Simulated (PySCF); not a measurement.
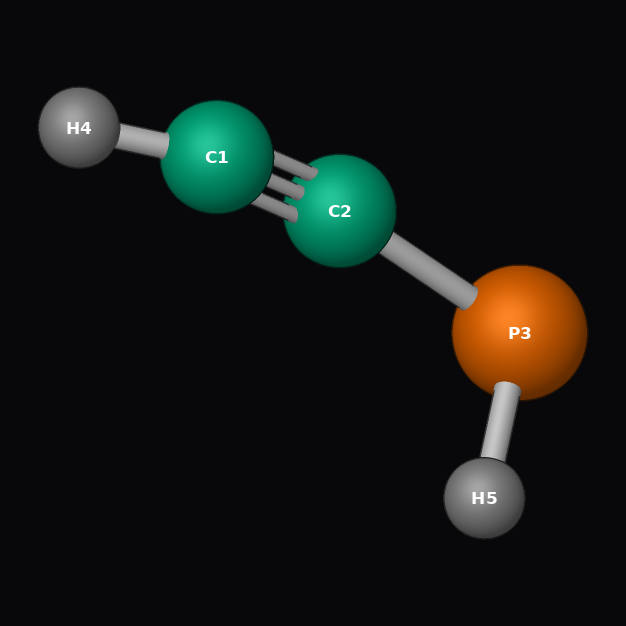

The questions are on isotropic NMR shieldings of the H atoms. The species has charge −1 and is a spin singlet. Geometry: a distorted geometry made from a computed GFN2-xTB structure, not a minimum. Level of theory: GIAO PBE0/pcSseg-1 NMR shielding, non-relativistic, gas phase (PySCF 2.14.0).

Give the isotropic NMR shieldings of the H atoms atom by atom.

```json
{"atom": "H4", "σ (ppm)": "27.74"}
{"atom": "H5", "σ (ppm)": "30.50"}
```

Timing: the PBE0/pcSseg-1 NMR shielding run behind this (5 atoms in its input) took 2.7 s of wall time on one thread of Arm Neoverse V2, with a peak memory of 0.29 GiB. The host was shared with other jobs.
